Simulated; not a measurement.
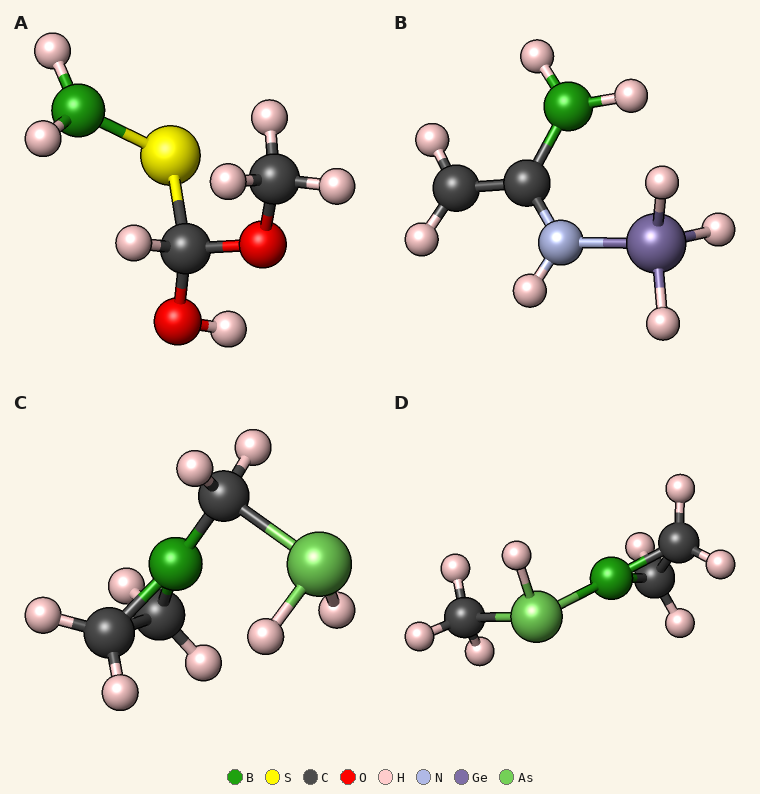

The picture comes from a calculation with the program.

Question: Match each picture to its SMILES.
(1) BC(=C)[NH][GeH3]
(2) [AsH2]CB1CC1
(3) BS[C@@H](O)OC
(4) C[AsH]B1CC1

Answer: A is (3), B is (1), C is (2), D is (4).

Cost: 4 timed runs behind this needed 12 to 66 s of wall time each, on 2 threads of AMD EPYC 7R13, plus one NVIDIA H100 GPU for 2 of the runs. Shared hosts and GPUs; development build.
